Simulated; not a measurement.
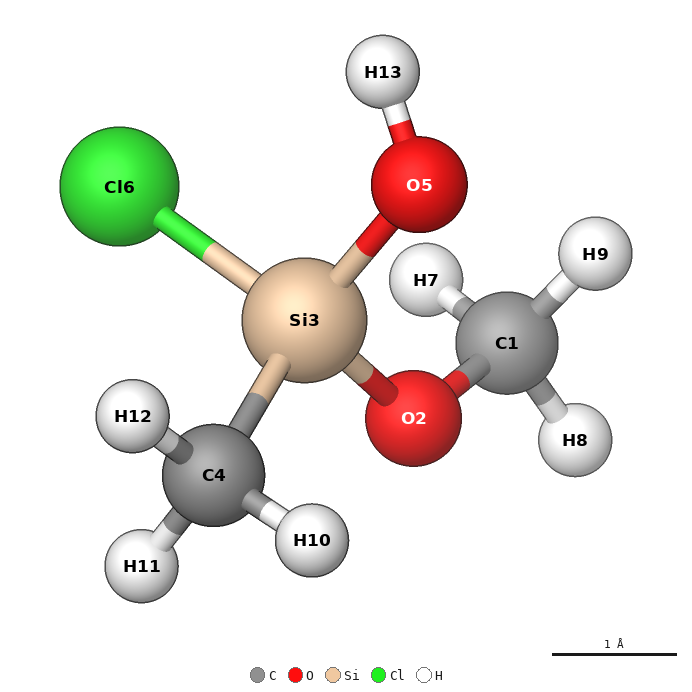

Computed geometry: PBE0-D4/def2-TZVP optimisation. No frequency run is at hand to confirm it as a minimum.

Give the bond lengths.

```tsv
bond	length (Å)	order
C1–O2	1.412	single
C1–H7	1.094	single
C1–H8	1.091	single
C1–H9	1.094	single
O2–Si3	1.622	single
Si3–C4	1.838	single
Si3–O5	1.636	single
Si3–Cl6	2.073	single
C4–H10	1.093	single
C4–H11	1.091	single
C4–H12	1.091	single
O5–H13	0.958	single
```

Cost: the PBE0-D4/def2-TZVP relaxation behind this (13 atoms in its input) took 97 s on one NVIDIA H100 GPU, with 2 threads of AMD EPYC 7R13. The host and GPU were shared, so the time is rough. The program was a development build.
